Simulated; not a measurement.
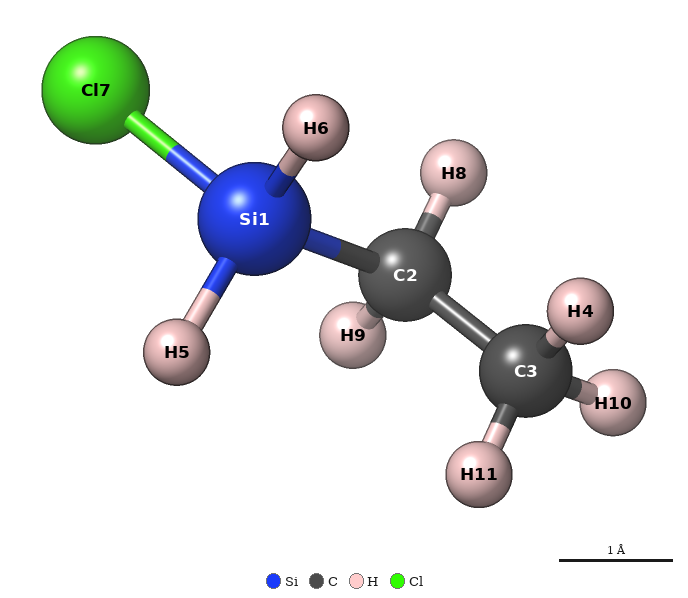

Numbered structure. The geometry was computed by an optimisation with PBE0-D4/def2-TZVP.

Describe the coordination of atom 3.

C3 has 4 neighbours (C2 at 1.53, H4 at 1.09, H10 at 1.09, H11 at 1.09 Å); the arrangement is tetrahedral.

What is the geometry at C2?

C2 has 4 neighbours (Si1 at 1.86, C3 at 1.53, H8 at 1.09, H9 at 1.09 Å); the arrangement is tetrahedral.

What is the geometry at Si1?

Si1 has 4 neighbours (C2 at 1.86, H5 at 1.48, H6 at 1.48, Cl7 at 2.06 Å); the arrangement is tetrahedral.

What is the dihedral angle Cl7–Si1–C2–C3?

180° in size, that is anti.

The PBE0-D4/def2-TZVP run behind this (11 atoms in its input) took 48 s of wall time on 4 threads of Arm Neoverse V2. The host was shared with other jobs. The program was a development build.
